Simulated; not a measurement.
# Run report: C5H15Al, nudged elastic band (part 2 of 2)

The same run, continued: C5H15Al; RKS PBE/6-31G*. It belongs to a series of runs on one base structure; here: band between the two ends.

Geometry of the input (Å):
```
Al -0.0634  0.3192  0.1159
C  -0.1593  0.6092  2.0768
H  -1.0811  0.2023  2.5289
H  0.7031  0.1718  2.6115
H  -0.1473  1.6926  2.3074
C  1.6895  0.3592  -0.8310
H  1.7309  -0.5059  -1.5256
H  1.6834  1.2413  -1.5073
C  2.9550  0.3904  0.0488
H  3.8855  0.4281  -0.5493
H  2.9652  1.2693  0.7192
H  3.0248  -0.5027  0.6970
C  -1.7468  0.1202  -0.9316
H  -2.3824  -0.6389  -0.4310
H  -2.3197  1.0651  -0.8182
C  -1.6012  -0.2193  -2.4278
H  -2.5779  -0.2877  -2.9438
H  -1.0052  0.5410  -2.9640
H  -1.0891  -1.1869  -2.5796
H  0.2455  -2.5972  0.2981
H  0.1836  -2.3880  1.0184
```

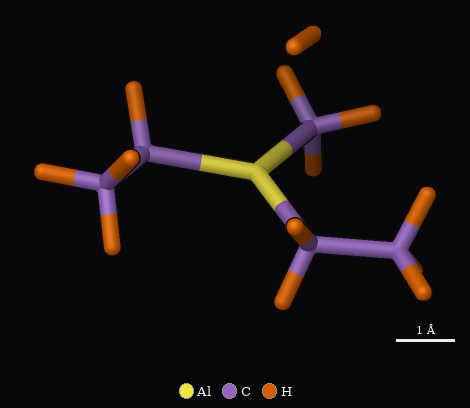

Fig. 1: The structure as given in the input (stick view, seen at a tilt). Sticks mark near contacts.

```
Total energy: -12013.64419452 eV, -441.4932810082 hartree
Atom 0 at     0.000249    -0.528301    -0.178310 Å, force    -0.035340    -0.572479    -0.434071 eV/Å
Atom 1 at    -0.142144    -0.211803     2.252743 Å, force    -0.066055    -0.394519     0.171040 eV/Å
Atom 2 at    -1.095996    -0.262439     2.791125 Å, force    -0.043317    -0.017629     0.284351 eV/Å
Atom 3 at     0.713748    -0.441482     2.898341 Å, force     0.004964    -0.034706     0.267081 eV/Å
Atom 4 at    -0.022689     0.845746     1.937485 Å, force    -0.001982    -0.428364    -0.520800 eV/Å
Atom 5 at     1.879464    -0.175644    -0.689995 Å, force     0.051402    -0.015257    -0.021565 eV/Å
Atom 6 at     2.357822    -1.159381    -0.514933 Å, force     0.077883     0.005852    -0.028827 eV/Å
Atom 7 at     1.808668    -0.095819    -1.796398 Å, force     0.082207     0.007246    -0.018797 eV/Å
Atom 8 at     2.797826     0.936710    -0.161118 Å, force    -0.007299     0.034006     0.012212 eV/Å
Atom 9 at     3.804637     0.879129    -0.617794 Å, force    -0.006476     0.036902     0.021905 eV/Å
Atom 10 at     2.407072     1.947219    -0.375008 Å, force    -0.048989    -0.002300     0.001408 eV/Å
Atom 11 at     2.942159     0.868675     0.932225 Å, force    -0.027998     0.000631     0.009944 eV/Å
Atom 12 at    -1.666914     0.215379    -0.934979 Å, force    -0.030769     0.029050    -0.006251 eV/Å
Atom 13 at    -2.490387    -0.405230    -0.531802 Å, force    -0.038964     0.043524    -0.021817 eV/Å
Atom 14 at    -1.936716     1.266154    -0.734206 Å, force     0.065620     0.040808     0.006566 eV/Å
Atom 15 at    -1.539687    -0.025255    -2.458454 Å, force    -0.028510     0.016761    -0.018440 eV/Å
Atom 16 at    -2.491122     0.136631    -2.997841 Å, force    -0.025322     0.017988    -0.018105 eV/Å
Atom 17 at    -0.788625     0.647231    -2.911449 Å, force    -0.017592     0.000391    -0.016395 eV/Å
Atom 18 at    -1.221247    -1.061918    -2.689085 Å, force    -0.039205     0.017896    -0.009804 eV/Å
Atom 19 at    -0.218832    -2.149466     0.140917 Å, force     0.053940     0.185631    -0.330653 eV/Å
Atom 20 at    -0.204186    -1.143035     1.551435 Å, force     0.081803     1.028568     0.671019 eV/Å
Dipole moment:    -0.009559     0.260287     0.368647 e Å
this run last wrote the band of iteration 16 to [file]
```

### The last band as extended XYZ (Å, eV, eV/Å)
```
21
Properties=species:S:1:pos:R:3:forces:R:3 image=0 energy=-12013.83292
Al   -0.0634    0.3192    0.1159   -0.0010   0.0144  -0.0026
C    -0.1593    0.6092    2.0768    0.0012  -0.0029   0.0039
H    -1.0811    0.2023    2.5289    0.0023   0.0009   0.0002
H     0.7031    0.1718    2.6115   -0.0027   0.0011   0.0003
H    -0.1473    1.6926    2.3074   -0.0006  -0.0027  -0.0035
C     1.6895    0.3592   -0.8310    0.0238  -0.0049  -0.0111
H     1.7309   -0.5059   -1.5256    0.0011   0.0184   0.0142
H     1.6834    1.2413   -1.5073   -0.0013  -0.0152   0.0165
C     2.9550    0.3904    0.0488   -0.0191  -0.0011   0.0101
H     3.8855    0.4281   -0.5493   -0.0007  -0.0006   0.0019
H     2.9652    1.2693    0.7192   -0.0014  -0.0190  -0.0152
H     3.0248   -0.5027    0.6970   -0.0020   0.0175  -0.0155
C    -1.7468    0.1202   -0.9316   -0.0016  -0.0066  -0.0031
H    -2.3824   -0.6389   -0.4310   -0.0010   0.0016  -0.0018
H    -2.3197    1.0651   -0.8182    0.0034  -0.0014   0.0005
C    -1.6012   -0.2193   -2.4278    0.0016   0.0003   0.0039
H    -2.5779   -0.2877   -2.9438   -0.0001  -0.0005   0.0000
H    -1.0052    0.5410   -2.9640   -0.0009  -0.0018   0.0015
H    -1.0891   -1.1869   -2.5796   -0.0013   0.0015   0.0005
H     0.2455   -2.5972    0.2981    0.0001   0.0018  -0.0018
H     0.1836   -2.3880    1.0184    0.0002  -0.0007   0.0010
21
Properties=species:S:1:pos:R:3:forces:R:3 image=1 energy=-12013.82720
Al   -0.0290    0.2578    0.1212    0.0002   0.0016   0.0012
C    -0.1169    0.5033    2.0884    0.0002  -0.0001   0.0001
H    -1.0817    0.1849    2.5210   -0.0002   0.0007   0.0002
H     0.6871   -0.0408    2.6167   -0.0002   0.0008  -0.0002
H     0.0125    1.5712    2.3518   -0.0004   0.0008  -0.0004
C     1.7315    0.1985   -0.8115   -0.0010  -0.0008  -0.0014
H     1.8784   -0.8397   -1.1784   -0.0004   0.0014  -0.0020
H     1.6568    0.8004   -1.7400    0.0000   0.0025  -0.0001
C     2.9637    0.6366    0.0032    0.0005  -0.0003   0.0015
H     3.9057    0.5413   -0.5699   -0.0002  -0.0005  -0.0001
H     2.8878    1.6916    0.3229    0.0006  -0.0010   0.0022
H     3.0823    0.0355    0.9225    0.0001  -0.0023  -0.0003
C    -1.7170    0.1470   -0.9315    0.0008  -0.0009  -0.0007
H    -2.3630   -0.6283   -0.4705    0.0000   0.0002  -0.0001
H    -2.2740    1.0931   -0.7627    0.0001   0.0001  -0.0003
C    -1.5825   -0.1119   -2.4445   -0.0011  -0.0004   0.0007
H    -2.5624   -0.1391   -2.9582   -0.0001  -0.0008  -0.0003
H    -0.9796    0.6693   -2.9413   -0.0002  -0.0006   0.0000
H    -1.0836   -1.0757   -2.6518   -0.0001  -0.0007   0.0005
H    -0.0455   -2.8257    0.3566    0.0007   0.0003  -0.0005
H    -0.0776   -2.5861    1.0688    0.0007   0.0002   0.0000
21
Properties=species:S:1:pos:R:3:forces:R:3 image=2 energy=-12013.81979
Al    0.0076    0.1583    0.1455   -0.0023   0.0006   0.0024
C    -0.0930    0.3630    2.1174    0.0008   0.0016   0.0014
H    -1.0656    0.0464    2.5340    0.0002   0.0012  -0.0014
H     0.6991   -0.2002    2.6434    0.0001   0.0017   0.0002
H     0.0419    1.4242    2.4039    0.0004   0.0014   0.0010
C     1.7897    0.0000   -0.7355    0.0006   0.0038  -0.0002
H     2.0830   -1.0711   -0.7108   -0.0026   0.0006  -0.0019
H     1.6968    0.2394   -1.8127    0.0001   0.0026  -0.0007
C     2.9155    0.8435   -0.1013   -0.0006  -0.0006   0.0002
H     3.8953    0.6730   -0.5868    0.0001  -0.0014   0.0006
H     2.7077    1.9266   -0.1757    0.0021  -0.0006   0.0020
H     3.0423    0.6164    0.9726    0.0006  -0.0011   0.0001
C    -1.6733    0.2046   -0.9239    0.0035   0.0001  -0.0019
H    -2.3872   -0.5206   -0.4822    0.0013   0.0001   0.0002
H    -2.1493    1.1918   -0.7424    0.0000  -0.0001  -0.0016
C    -1.5466   -0.0376   -2.4402   -0.0044   0.0003   0.0016
H    -2.5199    0.0313   -2.9624    0.0002  -0.0017  -0.0017
H    -0.8721    0.6962   -2.9169   -0.0004  -0.0004   0.0003
H    -1.1325   -1.0379   -2.6616    0.0003  -0.0009   0.0011
H    -0.2585   -2.8522    0.3180   -0.0002  -0.0033  -0.0004
H    -0.2879   -2.6122    1.0304    0.0002  -0.0038  -0.0012
21
Properties=species:S:1:pos:R:3:forces:R:3 image=3 energy=-12013.69097
Al    0.0276   -0.1097    0.1434    0.0086   0.1785   0.1312
C    -0.0947    0.0813    2.1329    0.0158   0.1082  -0.0395
H    -1.0554   -0.2294    2.5856    0.0166   0.0143  -0.0935
H     0.7139   -0.4111    2.7056    0.0001   0.0214  -0.0815
H     0.0011    1.1625    2.3346    0.0123   0.1437   0.1615
C     1.8448   -0.1919   -0.6863   -0.0075  -0.0020   0.0060
H     2.3055   -1.1828   -0.4980   -0.0202  -0.0008   0.0087
H     1.7643   -0.1159   -1.7880   -0.0146  -0.0032   0.0046
C     2.7998    0.9059   -0.1634   -0.0012  -0.0002  -0.0033
H     3.8042    0.8426   -0.6238    0.0004  -0.0042   0.0002
H     2.4202    1.9230   -0.3745   -0.0069  -0.0051  -0.0065
H     2.9414    0.8390    0.9302   -0.0067  -0.0048   0.0029
C    -1.6273    0.2070   -0.9283    0.0201  -0.0211   0.0010
H    -2.4537   -0.4044   -0.5119    0.0169  -0.0008   0.0067
H    -1.9394    1.2540   -0.7285   -0.0026  -0.0084   0.0005
C    -1.5272   -0.0112   -2.4510    0.0020  -0.0054   0.0020
H    -2.4838    0.1851   -2.9723    0.0015   0.0068   0.0101
H    -0.7701    0.6511   -2.9077    0.0094  -0.0110   0.0019
H    -1.2336   -1.0473   -2.6998   -0.0034  -0.0034  -0.0046
H    -0.2708   -2.3168    0.3697   -0.0149  -0.0707   0.0960
H    -0.2737   -1.9479    1.0444   -0.0258  -0.3317  -0.2045
21
Properties=species:S:1:pos:R:3:forces:R:3 image=4 energy=-12013.64415
Al    0.0002   -0.5283   -0.1783   -0.0353  -0.5725  -0.4341
C    -0.1421   -0.2118    2.2527   -0.0661  -0.3945   0.1710
H    -1.0960   -0.2624    2.7911   -0.0433  -0.0176   0.2844
H     0.7137   -0.4415    2.8983    0.0050  -0.0347   0.2671
H    -0.0227    0.8457    1.9375   -0.0020  -0.4284  -0.5208
C     1.8795   -0.1756   -0.6900    0.0514  -0.0153  -0.0216
H     2.3578   -1.1594   -0.5149    0.0779   0.0059  -0.0288
H     1.8087   -0.0958   -1.7964    0.0822   0.0072  -0.0188
C     2.7978    0.9367   -0.1611   -0.0073   0.0340   0.0122
H     3.8046    0.8791   -0.6178   -0.0065   0.0369   0.0219
H     2.4071    1.9472   -0.3750   -0.0490  -0.0023   0.0014
H     2.9422    0.8687    0.9322   -0.0280   0.0006   0.0099
C    -1.6669    0.2154   -0.9350   -0.0308   0.0290  -0.0063
H    -2.4904   -0.4052   -0.5318   -0.0390   0.0435  -0.0218
H    -1.9367    1.2662   -0.7342    0.0656   0.0408   0.0066
C    -1.5397   -0.0253   -2.4585   -0.0285   0.0168  -0.0184
H    -2.4911    0.1366   -2.9978   -0.0253   0.0180  -0.0181
H    -0.7886    0.6472   -2.9114   -0.0176   0.0004  -0.0164
H    -1.2212   -1.0619   -2.6891   -0.0392   0.0179  -0.0098
H    -0.2188   -2.1495    0.1409    0.0539   0.1856  -0.3307
H    -0.2042   -1.1430    1.5514    0.0818   1.0286   0.6710
21
Properties=species:S:1:pos:R:3:forces:R:3 image=5 energy=-12014.14832
Al    0.0989   -0.8468   -0.4092    0.0009  -0.0245  -0.0110
C    -0.1184   -0.1642    2.4326   -0.0122  -0.0154   0.0108
H    -1.0638   -0.0407    2.9806    0.0057   0.0176   0.0169
H     0.7328   -0.2019    3.1272    0.0033   0.0169   0.0167
H     0.0100    0.6948    1.7530    0.0088  -0.0088  -0.0135
C     1.9847   -0.3018   -0.7471    0.0065  -0.0122  -0.0126
H     2.6175   -1.1729   -0.4883    0.0146  -0.0027   0.0002
H     2.0482   -0.2307   -1.8553    0.0197  -0.0055  -0.0036
C     2.5937    0.9752   -0.1374   -0.0160   0.0026   0.0048
H     3.6291    1.1440   -0.4902   -0.0117   0.0155   0.0110
H     2.0148    1.8799   -0.3955   -0.0273  -0.0064  -0.0027
H     2.6385    0.9209    0.9651   -0.0217   0.0026   0.0021
C    -1.5165    0.1510   -1.0015    0.0203  -0.0080   0.0130
H    -2.4080   -0.3088   -0.5327    0.0086   0.0131  -0.0030
H    -1.5378    1.2206   -0.7236    0.0329   0.0023  -0.0059
C    -1.6127    0.0080   -2.5395   -0.0133   0.0070  -0.0165
H    -2.5679    0.3933   -2.9432   -0.0061   0.0189   0.0030
H    -0.8018    0.5581   -3.0506   -0.0010  -0.0036  -0.0068
H    -1.5408   -1.0481   -2.8648   -0.0239   0.0017  -0.0123
H    -0.1398   -2.4117   -0.0667    0.0046  -0.0192  -0.0166
H    -0.1676   -1.1349    1.9000    0.0072   0.0079   0.0262
21
Properties=species:S:1:pos:R:3:forces:R:3 image=6 energy=-12014.20147
Al    0.1983   -0.9665   -0.4904   -0.0015   0.0033   0.0043
C    -0.1457   -0.2597    2.4651   -0.0022  -0.0119  -0.0008
H    -1.1541   -0.0639    2.8575    0.0008   0.0001   0.0023
H     0.5919   -0.2545    3.2811   -0.0010   0.0016   0.0013
H     0.1170    0.5352    1.7470    0.0024  -0.0001  -0.0005
C     2.0892   -0.3681   -0.6465    0.0025   0.0049   0.0023
H     2.7396   -1.0644   -0.0824    0.0001  -0.0001   0.0053
H     2.3605   -0.5412   -1.7111    0.0055  -0.0029   0.0017
C     2.4212    1.0902   -0.2745   -0.0041  -0.0043  -0.0055
H     3.4703    1.3543   -0.5068   -0.0011   0.0014   0.0015
H     1.7790    1.8104   -0.8127   -0.0014  -0.0021  -0.0060
H     2.2785    1.2763    0.8054   -0.0058   0.0053  -0.0019
C    -1.3479    0.1733   -1.0115    0.0093  -0.0034   0.0048
H    -2.2397   -0.1280   -0.4286    0.0025   0.0035  -0.0011
H    -1.1683    1.2374   -0.7656    0.0052  -0.0002  -0.0041
C    -1.6572    0.0398   -2.5215   -0.0066   0.0059  -0.0006
H    -2.5461    0.6277   -2.8192    0.0001   0.0019  -0.0012
H    -0.8176    0.3943   -3.1474   -0.0003  -0.0021  -0.0003
H    -1.8583   -1.0081   -2.8118   -0.0049  -0.0004   0.0019
H    -0.0781   -2.5378   -0.2142    0.0010  -0.0012  -0.0047
H    -0.1396   -1.2636    2.0008   -0.0005   0.0010   0.0013
21
Properties=species:S:1:pos:R:3:forces:R:3 image=7 energy=-12014.21423
Al    0.2628   -0.9582   -0.5009    0.0012  -0.0040  -0.0057
C    -0.1809   -0.3756    2.4734    0.0001  -0.0015   0.0002
H    -1.1579    0.1252    2.4132    0.0059  -0.0024   0.0024
H     0.1234   -0.4839    3.5258   -0.0039   0.0008  -0.0013
H     0.5804    0.2344    1.9577   -0.0030  -0.0048  -0.0004
C     2.1474   -0.3267   -0.5771    0.0077   0.0096   0.0009
H     2.7399   -0.8713    0.1853   -0.0062   0.0041  -0.0043
H     2.5547   -0.6908   -1.5452   -0.0032   0.0019   0.0088
C     2.3895    1.1907   -0.4590   -0.0060  -0.0089   0.0029
H     3.4575    1.4566   -0.5732   -0.0050   0.0043   0.0010
H     1.8290    1.7559   -1.2254    0.0082  -0.0057   0.0061
H     2.0662    1.5832    0.5234    0.0028  -0.0026  -0.0124
C    -1.2908    0.1947   -0.9660   -0.0001   0.0018  -0.0014
H    -2.1500   -0.0637   -0.3169    0.0015   0.0005   0.0009
H    -1.0640    1.2586   -0.7625   -0.0004   0.0013  -0.0001
C    -1.7077    0.0295   -2.4466    0.0003  -0.0014   0.0015
H    -2.5902    0.6460   -2.7026    0.0000   0.0004   0.0013
H    -0.9001    0.3292   -3.1398   -0.0010  -0.0005  -0.0002
H    -1.9696   -1.0174   -2.6867    0.0002   0.0003   0.0008
H     0.0095   -2.5447   -0.3021   -0.0006  -0.0007  -0.0008
H    -0.2560   -1.3886    2.0381    0.0018   0.0075  -0.0002
```

### Results in brief

- outcome: converged
- highest image above the start: 0.189 eV
- highest image above the end: 0.570 eV
- wall time: 3.3 min (CPU time 12 min)
- peak memory: 0.2 GiB

Whether the highest image is a saddle point, and of what order, was not checked.

Hardware: 4 threads of Arm Neoverse V2. The host was shared with other jobs. The program was a development build.
